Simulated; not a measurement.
# GaGe: one candidate structure, part 2 of 3

Where does GaGe go from the start given, GeS type (Pnma, No. 62)?

DFT PBE, scalar-relativistic, plane waves, PAW.

### 4 Rough relaxation on the coarse mesh

File input.yaml:

```yaml
crystal:
  lattice:
    - [10.7749236487, 0.0, 0.0]
    - [0.0, 3.3593526221, 0.0]
    - [0.0, 0.0, 4.2721146494]
  atoms:
    - { symbol: Ga, position: [0.1231414574, 0.25, 0.1902944933] }
    - { symbol: Ga, position: [0.8768585426, 0.75, 0.8097055067] }
    - { symbol: Ga, position: [0.3768585426, 0.75, 0.6902944933] }
    - { symbol: Ga, position: [0.6231414574, 0.25, 0.3097055067] }
    - { symbol: Ge, position: [0.8743929551, 0.25, 0.3047019867] }
    - { symbol: Ge, position: [0.1256070449, 0.75, 0.6952980133] }
    - { symbol: Ge, position: [0.6256070449, 0.75, 0.8047019867] }
    - { symbol: Ge, position: [0.3743929551, 0.25, 0.1952980133] }
basis:
  ecutwfc: 420
kpoints:
  mp_grid: { grid: [2, 6, 4] }
hamiltonian:
  xc: pbe
scf:
  occupations: { method: gaussian, width: 0.1 }
  lower_state_search: "off"
output:
  forces: true
  stress: true
  eigenvalues: true
relax:
  adjacent_minimum: "off"
  f_tol: 0.04
  max_steps: 70
  cell: { stress_tol: 0.4 }
```

Command:

```sh
$ dft run input.yaml --threads 1 --pin off --max-ram 2560MiB --backend cpu --events-out ev --progress --plain --runs-dir out
```

Standard output:

```text
Warning: RAYON_NUM_THREADS=1 ignored (pool sized by the plan → 1); use --threads N
Engine: dft, aarch64-unknown-linux-gnu
Pseudopotentials: kind: paw
Pseudopotential: Ga, paw, valence charge 13, recommended cutoff 420 eV (normal), Ga.paw
Pseudopotential: Ge, paw, valence charge 14, recommended cutoff 420 eV (normal), Ge.paw
Functional definition: PBE
  parameter kappa = 0.804
  parameter beta = 0.06672455060314922
  exchange = pbe_x(kappa = kappa, mu = beta*pi^2/3)
  correlation = pbe_c(beta = beta)
Crystal: 8 atoms, lattice volume = 154.637 Å³
Basis set: ecut = 420 eV, 3041 PW (Γ), exchange–correlation on 150×48×60 points (8 copies of the dense FFT grid, shifted against one another)
Bands: 65, of which v1, the nominal top of the filled ones, is band 54 counted from 1 (53 counted from 0)
Symmetry: 8 space group operations
Space group: Pnma (ITA 62), of the structure as read, at distance tolerance 5.4e-5 Å
k-points: 24 of 48
Non-local potential: Ga, projectors of the file, l = 0: 2, l = 1: 2, l = 2: 3, l = 3: 1
Non-local potential: Ge, projectors of the file, l = 0: 2, l = 1: 2, l = 2: 3, l = 3: 1
PAW form: soft (Blöchl's): semilocal exchange-correlation on the pseudo side does not see the compensation charge
PAW one-centre angular grid: Ga, 590 points (default); XC on 64 Gauss nodes
PAW one-centre angular grid: Ge, 590 points (default); XC on 64 Gauss nodes
Initial density: superposition of atomic densities (neutral atoms: chi_scale 0, normalization atom), corrected by the library's trained network
Initial wavefunctions: pseudopotential atomic-orbital guess
Functional: x = pbe(κ = 0.804, μ = 0.2195149727645171), c = pbe(β = 0.06672455060314922)
SCF iter   1: F=—  HF=-32310.685571 eV  |F-HF|=—  |Δ(HF+E_count)|=         —  Δρ=1.71e-3  dr2=5.15e-3  ethr=1.77e-3  ⟨swp⟩=6.4  Hψ=5474  notcnv=0  defer=6
preconditioner: auto → Kerker (q_TF=auto, 2.570 Å⁻¹)  [metal: Δε(μ)=0.016 eV  Ē_g=19.100 eV  σ=0.100 eV  W_gap=0.09  n_scr=48 (ndim 8)  ℏωp=31.0 eV  f_vac=0.000  D(μ)=3.86/eV (n_scr^D=22)]
SCF iter   2: F=—  HF=-32310.681916 eV  |F-HF|=—  |Δ(HF+E_count)|=   3.65e-3  Δρ=1.12e-3  dr2=2.56e-3  ethr=4.77e-6  ⟨swp⟩=2.2  Hψ=2807  notcnv=0  defer=9
SCF iter   3: F=—  HF=-32310.681910 eV  |F-HF|=—  |Δ(HF+E_count)|=   6.15e-6  Δρ=6.55e-4  dr2=3.90e-4  ethr=2.37e-6  ⟨swp⟩=2.0  Hψ=2758  notcnv=0  defer=9
SCF iter   4: F=—  HF=-32310.681376 eV  |F-HF|=—  |Δ(HF+E_count)|=   5.34e-4  Δρ=2.14e-4  dr2=4.18e-5  ethr=3.61e-7  ⟨swp⟩=2.0  Hψ=2730  notcnv=0  defer=9
SCF iter   5: F=—  HF=-32310.681433 eV  |F-HF|=—  |Δ(HF+E_count)|=   5.65e-5  Δρ=1.05e-4  dr2=1.07e-5  ethr=3.87e-8  ⟨swp⟩=2.0  Hψ=2634  notcnv=0  defer=9
SCF iter   6: F=—  HF=-32310.681440 eV  |F-HF|=—  |Δ(HF+E_count)|=   7.18e-6  Δρ=3.62e-5  dr2=1.86e-6  ethr=9.90e-9  ⟨swp⟩=2.0  Hψ=2277  notcnv=0  defer=9
SCF iter   7: F=—  HF=-32310.681438 eV  |F-HF|=—  |Δ(HF+E_count)|=   1.53e-6  Δρ=1.02e-5  dr2=1.20e-7  ethr=1.72e-9  ⟨swp⟩=2.0  Hψ=2760  notcnv=0  defer=9
SCF iter   8: F=-32310.681438 eV  HF=-32310.681438 eV  |F-HF|=3.30e-8  |Δ(HF+E_count)|=   1.24e-7  Δρ=6.33e-6  dr2=2.88e-8  ethr=9.26e-11  ⟨swp⟩=8.4  Hψ=6403  notcnv=0
SCF 1 converged in 8 iterations: F = -32310.681438 eV  dr2 = 2.88e-8
relax step   1: F+E_penalty+E_count = -32310.68143830 eV  Δ(F+E_penalty+E_count) = +0.000e0 eV  max|allowed force component| = 1.355e-1 eV/Å  Δτ_max = 0.0000 Å  P = +0.512 GPa  Ω = 154.637 Å³  (8 SCF iters, dr2 threshold 1.00e-7 eV, accepted)
[... from here on, the SCF cycles and remarks between the steps are left out ...]
relax step   2: F+E_penalty+E_count = -32310.74251281 eV  Δ(F+E_penalty+E_count) = -6.107e-2 eV  max|allowed force component| = 4.339e-2 eV/Å  Δτ_max = 0.0433 Å  P = -0.260 GPa  Ω = 156.124 Å³  energy of the carried Pulay correction = -3.736e-4 eV  (7 SCF iters, dr2 threshold 8.00e-7 eV, accepted)
relax step   3: F+E_penalty+E_count = -32310.76801088 eV  Δ(F+E_penalty+E_count) = -2.550e-2 eV  max|allowed force component| = 7.133e-2 eV/Å  Δτ_max = 0.0262 Å  P = +0.070 GPa  Ω = 154.894 Å³  energy of the carried Pulay correction = -6.490e-5 eV  (6 SCF iters, dr2 threshold 8.00e-7 eV, accepted)
relax step   4: F+E_penalty+E_count = -32310.79163648 eV  Δ(F+E_penalty+E_count) = -2.363e-2 eV  max|allowed force component| = 4.174e-2 eV/Å  Δτ_max = 0.1085 Å  P = +0.799 GPa  Ω = 152.874 Å³  energy of the carried Pulay correction = +4.473e-4 eV  (7 SCF iters, dr2 threshold 3.18e-7 eV, accepted)
relax step   5: F+E_penalty+E_count = -32310.80165516 eV  Δ(F+E_penalty+E_count) = -1.002e-2 eV  max|allowed force component| = 2.363e-2 eV/Å  Δτ_max = 0.0421 Å  P = +0.586 GPa  Ω = 153.519 Å³  energy of the carried Pulay correction = +2.831e-4 eV  (6 SCF iters, dr2 threshold 8.00e-7 eV, accepted)
relax step   6: F+E_penalty+E_count = -32310.81555318 eV  Δ(F+E_penalty+E_count) = -1.390e-2 eV  max|allowed force component| = 9.796e-2 eV/Å  Δτ_max = 0.1131 Å  P = +0.277 GPa  Ω = 154.967 Å³  energy of the carried Pulay correction = -8.330e-5 eV  (7 SCF iters, dr2 threshold 8.00e-7 eV, accepted)
relax step   7: F+E_penalty+E_count = -32310.83268193 eV  Δ(F+E_penalty+E_count) = -1.713e-2 eV  max|allowed force component| = 1.979e-1 eV/Å  Δτ_max = 0.1951 Å  P = +0.635 GPa  Ω = 157.367 Å³  energy of the carried Pulay correction = -6.830e-4 eV  (8 SCF iters, dr2 threshold 8.00e-7 eV, accepted)
relax step   8: F+E_penalty+E_count = -32310.84450700 eV  Δ(F+E_penalty+E_count) = -1.183e-2 eV  max|allowed force component| = 9.581e-2 eV/Å  Δτ_max = 0.0869 Å  P = -0.294 GPa  Ω = 158.216 Å³  energy of the carried Pulay correction = -8.929e-4 eV  (7 SCF iters, dr2 threshold 8.00e-7 eV, accepted)
relax step   9: F+E_penalty+E_count = -32310.86268673 eV  Δ(F+E_penalty+E_count) = -1.818e-2 eV  max|allowed force component| = 6.349e-2 eV/Å  Δτ_max = 0.0720 Å  P = -0.672 GPa  Ω = 159.794 Å³  energy of the carried Pulay correction = -1.280e-3 eV  (7 SCF iters, dr2 threshold 8.00e-7 eV, accepted)
relax step  10: F+E_penalty+E_count = -32310.87811487 eV  Δ(F+E_penalty+E_count) = -1.543e-2 eV  max|allowed force component| = 5.245e-2 eV/Å  Δτ_max = 0.0866 Å  P = -0.506 GPa  Ω = 159.928 Å³  energy of the carried Pulay correction = -1.313e-3 eV  (7 SCF iters, dr2 threshold 8.00e-7 eV, accepted)
relax step  11: F+E_penalty+E_count = -32310.88498732 eV  Δ(F+E_penalty+E_count) = -6.872e-3 eV  max|allowed force component| = 3.264e-2 eV/Å  Δτ_max = 0.0334 Å  P = -0.001 GPa  Ω = 158.250 Å³  energy of the carried Pulay correction = -9.012e-4 eV  (6 SCF iters, dr2 threshold 8.00e-7 eV, accepted)
relax step  12: F+E_penalty+E_count = -32310.91773882 eV  Δ(F+E_penalty+E_count) = -3.275e-2 eV  max|allowed force component| = 1.602e-1 eV/Å  Δτ_max = 0.0942 Å  P = +0.974 GPa  Ω = 155.207 Å³  energy of the carried Pulay correction = -1.437e-4 eV  (9 SCF iters, accepted)
relax step  13: F+E_penalty+E_count = -32310.86791188 eV  Δ(F+E_penalty+E_count) = +4.983e-2 eV  max|allowed force component| = 1.483e-1 eV/Å  Δτ_max = 0.0825 Å  P = +1.881 GPa  Ω = 153.421 Å³  energy of the carried Pulay correction = +3.079e-4 eV  (6 SCF iters, dr2 threshold 8.00e-7 eV, rejected (line search))
relax step  14: F+E_penalty+E_count = -32310.94431106 eV  Δ(F+E_penalty+E_count) = -2.657e-2 eV  max|allowed force component| = 3.211e-2 eV/Å  Δτ_max = 0.0319 Å  P = +0.239 GPa  Ω = 157.421 Å³  energy of the carried Pulay correction = -6.964e-4 eV  (8 SCF iters, accepted)
relax step  15: F+E_penalty+E_count = -32310.94593127 eV  Δ(F+E_penalty+E_count) = -1.620e-3 eV  max|allowed force component| = 1.456e-2 eV/Å  Δτ_max = 0.0156 Å  P = +0.033 GPa  Ω = 157.990 Å³  energy of the carried Pulay correction = -8.371e-4 eV  (6 SCF iters, dr2 threshold 6.22e-7 eV, accepted)
relax step  16: F+E_penalty+E_count = -32310.95170761 eV  Δ(F+E_penalty+E_count) = -5.776e-3 eV  max|allowed force component| = 1.464e-2 eV/Å  Δτ_max = 0.0000 Å  P = +0.123 GPa  Ω = 157.990 Å³  stress off target by 2.85e-1 GPa  SCF on the basis re-selected at this cell (its energy is not comparable with the rows above)  (7 SCF iters)
basis re-selected at this cell: Δ(F+E_penalty+E_count) = -5.776e-3 eV, ΔP = +0.090 GPa vs the last step (what re-selecting the basis moved, of the pressure what is left beyond the Pulay correction that the steps carried, after the strain that the cell walked since its last selection, with what the two solves' SCF thresholds leave and, on support functions, any second-order correction that the steps lacked; it is no measure of the basis error at this ecutwfc). The dense FFT grid was sized anew with the basis: this SCF ran on 72×25×30 points, the steps before it on 75×24×30, so part of this shift can come from that change (see relax.cell in the input reference). This SCF's stress stands 2.85e-1 GPa from its target on what of the cell is left free (relax.cell.stress_tol is 4.00e-1 GPa) and its largest allowed force component is 1.46e-2 eV/Å (relax.f_tol is 4.00e-2 eV/Å): within both
SCF converged after 7 iterations
Free energy (F): -32310.951708 eV
Harris-Foulkes:  -32310.951708 eV  (|F-HF|=9.17e-10)
Internal energy: -32310.942852 eV  (E = F + TS)
E sigma→0 (E₀):  -32310.947280 eV
Entropy (-TS):   -0.008855 eV (-1.107 meV/atom)
Fermi energy:    9.464318 eV
--- Per-component energies (eV) ---
  E_band       = -669.862822
  E_kinetic    = 899.428659
  E_local      = -16255.031964  (includes V_loc(G=0)·N_el)
  E_nonlocal   = 3353.383977
  E_hartree    = 7339.137160
  E_xc         = -579.012462
  E_vxc        = -489.612888  (∫ρ·V_xc dr)
  E_paw        = -16011.849234  (= ΣΔE_a)
  E_vpaw       = -2856.305475  (= ΣTr[D̂ρ^β])
  E_aug_tail   = 0.000676  (compensation charges beyond the density's cutoff)
  E_ewald      = -11056.999664
  E_smearing   = -0.008855  (= −TS)
  E_closure    = -0.000000  (closes the sum)
  Σ components = -32310.951708   (vs F -32310.951708, Δ=0.00e0)
--- Forces (eV/Å), atoms counted from 1 ---
  atom   1  Ga     0.00088102     0.00000000     0.01464350
  atom   2  Ga    -0.00088102    -0.00000000    -0.01464350
  atom   3  Ga    -0.00088102     0.00000000     0.01464350
  atom   4  Ga     0.00088102    -0.00000000    -0.01464350
  atom   5  Ge    -0.00223876    -0.00000000     0.00699202
  atom   6  Ge     0.00223876     0.00000000    -0.00699202
  atom   7  Ge     0.00223876    -0.00000000     0.00699202
  atom   8  Ge    -0.00223876     0.00000000    -0.00699202
  max |Σ_I F_I| component: 8.67e-19 eV/Å
--- Stress (GPa, compression-positive) ---
       -0.000751       0.000000      -0.000000
        0.000000       0.284912       0.000000
       -0.000000       0.000000       0.085854
  P = ⅓ Tr σ = 0.1233 GPa (1.233 kbar)
--- Band table (eV; the first three rows and the last of 24) ---
  k-point 0: bands = ["-14.9819", "-14.9803", "-14.9620", "-14.9610", "-14.9357", "-14.9342", "-14.9326", "-14.9312", "-14.9305", "-14.9302", "-14.9148", "-14.9146", "-14.9128", "-14.9124", "-14.9047", "-14.9026", "-14.8954", "-14.8939", "-14.8818", "-14.8799", "-5.2321", "-5.2129", "-5.1738", "-5.1618", "-5.1608", "-5.1600", "-5.1546", "-5.1520", "-5.1507", "-5.1486", "-5.1408", "-5.1402", "-5.1390", "-5.1344", "-5.1340", "-5.1271", "-5.1191", "-5.1146", "-5.1089", "-5.0904", "-2.3974", "-1.5292", "-0.3459", "2.2960", "4.5582", "6.4125", "6.5725", "7.0537", "7.6309", "8.0226", "8.2054", "8.2390", "9.0764", "9.4105", "10.2910", "10.3109", "10.8267", "11.5323", "11.7696", "12.2083", "12.7519", "14.2396", "14.4319", "15.3121", "15.9265"]
[... 3 lines left out ...]
--- Relaxed structure (15 steps of the walk, 14 accepted, 1 SCFs on fresh bases) ---
  F+E_penalty+E_count = -32310.95170761 eV   max|allowed force component| = 1.464e-2 eV/Å   (the final SCF, on the basis selected at the relaxed cell)
  cell:  # Å, volume = 157.9901 Å³
    - [10.39340093543782, 0.0, 0.0]
    - [0.0, 3.7129695021190945, 0.0]
    - [0.0, 0.0, 4.0940292706063]
  atoms:
    - { symbol: Ga, position: [0.135839991571646, 0.24999999999999997, 0.06495771292511474] }
    - { symbol: Ga, position: [0.8641600084283538, 0.75, 0.935042287074885] }
    - { symbol: Ga, position: [0.364160008428354, 0.75, 0.5649577129251151] }
    - { symbol: Ga, position: [0.6358399915716461, 0.24999999999999997, 0.43504228707488546] }
    - { symbol: Ge, position: [0.9009603194820776, 0.24999999999999997, 0.4165419276666121] }
    - { symbol: Ge, position: [0.0990396805179224, 0.75, 0.583458072333388] }
    - { symbol: Ge, position: [0.5990396805179222, 0.75, 0.9165419276666122] }
    - { symbol: Ge, position: [0.4009603194820777, 0.24999999999999997, 0.08345807233338799] }
```

Wall time 4.6 min (1 thread of Arm Neoverse V2, shared host); peak memory 0.52 GiB.

The steps of the relaxation:

| step | E - E(step 1) (eV/cell) | largest force component (eV/Å) | pressure (GPa) | volume (Å³) |
| --- | --- | --- | --- | --- |
| 1 | 0.0000 | 0.1355 | 0.51 | 154.64 |
| 2 | -0.0611 | 0.0434 | -0.26 | 156.12 |
| 3 | -0.0866 | 0.0713 | 0.07 | 154.89 |
| 4 | -0.1102 | 0.0417 | 0.80 | 152.87 |
| 5 | -0.1202 | 0.0236 | 0.59 | 153.52 |
| 6 | -0.1341 | 0.0980 | 0.28 | 154.97 |
| 7 | -0.1512 | 0.1979 | 0.63 | 157.37 |
| 8 | -0.1631 | 0.0958 | -0.29 | 158.22 |
| 9 | -0.1812 | 0.0635 | -0.67 | 159.79 |
| 10 | -0.1967 | 0.0524 | -0.51 | 159.93 |
| 11 | -0.2035 | 0.0326 | 0.00 | 158.25 |
| 12 | -0.2363 | 0.1602 | 0.97 | 155.21 |
| 13 | -0.1865 | 0.1483 | 1.88 | 153.42 |
| 14 | -0.2629 | 0.0321 | 0.24 | 157.42 |
| 15 | -0.2645 | 0.0146 | 0.03 | 157.99 |
| 16 | -0.2703 | 0.0146 | 0.12 | 157.99 |

Step 1 is the start. Step 16 repeats the geometry before it on a plane-wave basis chosen anew for that cell, so its energy need not be comparable with the rows above. Step 13 was tried and not accepted.

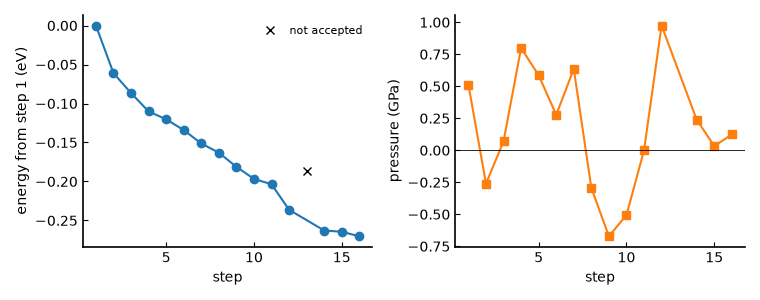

Energy and pressure along the relaxation.

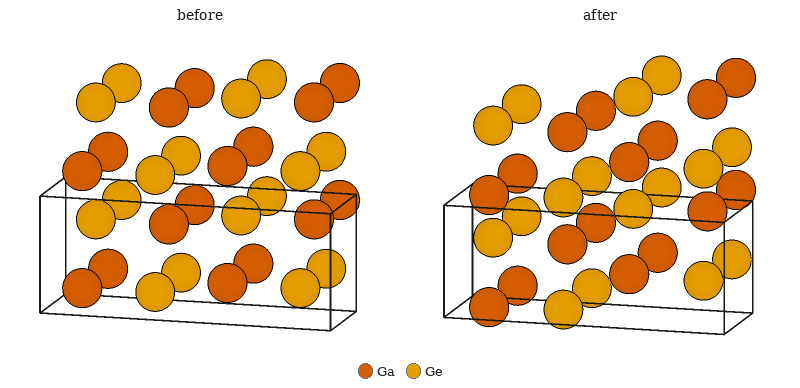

The structure before (left) and after (right) the relaxation, drawn at the same scale.

|  | before | after | change |
| --- | --- | --- | --- |
| a (Å) | 10.775 | 10.393 | -3.5 % |
| b (Å) | 3.359 | 3.713 | +10.5 % |
| c (Å) | 4.272 | 4.094 | -4.2 % |
| volume (Å³/atom) | 19.33 | 19.75 | +2.2 % |
| shortest distance (Å) | 2.701 | 2.735 | +1.3 % |
| space group (0.01 Å) | Pnma | Pnma | same |

Forces and stress were held to the start's 8 operations: a distortion of lower symmetry was not tested.

[end of part 2 of 3]
